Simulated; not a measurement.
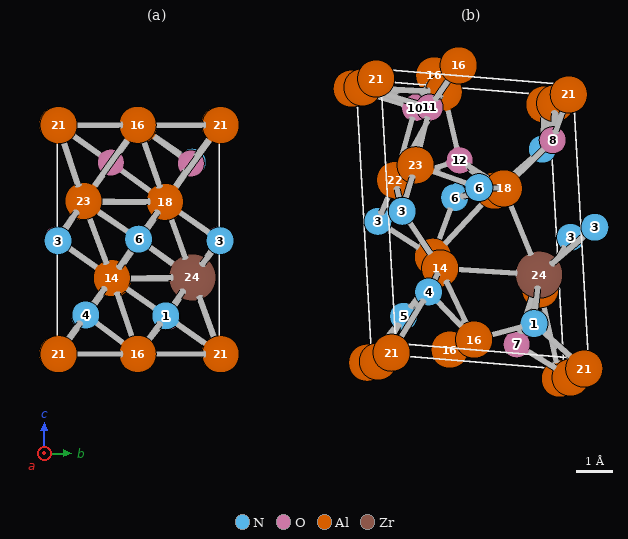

The structure of crystalline ZrAl$_{11}$N$_{6}$O$_{6}$ (a generated structure, set up in P1) (coarse preliminary run) before (left) and after (right) a relaxation, at one scale.

Style: ball-and-stick. Shown: the cell of the calculation (origin shifted), along the a axis.

Case: elements placed on the rock salt lattice with unlike neighbours.

All numbers below come from DFT PBE, scalar-relativistic, plane waves, PAW. Settings: plane-wave cutoff 420 eV; k-point mesh 3 × 3 × 2; occupations gaussian; smearing width 0.1 eV; mesh shifted by (0, 0, 0.5); no spin polarisation; cell and atoms relaxed; force threshold 0.04 eV/Å; at most 50 steps.

Q: Summarise the run.

A: The relaxation stopped without meeting its thresholds, so the last structure isn't shown to be converged. Over 42 accepted moves (49 points after the start) the energy falls by 45.267 eV per cell of the calculation. The largest force component goes from 11 to 0.13 eV/Å. The pressure goes from 168.53 to −0.08 GPa. The line search rejected the trial steps at points 10, 17, 25, 31, 37, 43 of the run. At 1 point the geometry stayed and the basis and grid were re-selected for the new cell (energy shift of 3.078 eV per cell of the calculation at most each time). The atom that moves furthest relative to the cell is an O atom (1.70 Å roughly along [−1 −1 3]). By element the largest moves are O 1.70 Å, N 0.80 Å, Al 0.69 Å, Zr 0.23 Å. Cell: a 5.244 → 6.040 Å (+15.2 %), b 5.244 → 5.930 Å (+13.1 %), c 6.423 → 7.706 Å (+20.0 %), α 90.0° → 98.3°, β 90.0° → 85.2°, γ 120.0° → 107.6°. Volume +70.0 %. Some distances before and after: O–Zr 1.864 → 3.906 Å, Al–N 1.854 → 3.789 Å, Al–O 1.856 → 3.686 Å, Al–O 1.805 → 3.463 Å. Bonds break, among them: Al–N (1.80 → 2.78 Å), Al–N (1.85 → 3.25 Å), Al–N (1.85 → 3.79 Å), Al–N (1.87 → 3.23 Å). Among the angles between lasting bonds that change: N–Al–O 176.8° → 109.0°, N–Al–O 178.2° → 113.0°, Al–N–Zr 178.5° → 116.1°. The space group stays P1 (No. 1). The run took 2.1 min on 4 threads of Intel(R) Xeon(R) 6975P-C (Granite Rapids), on a shared host, peak memory 0.82 GiB.
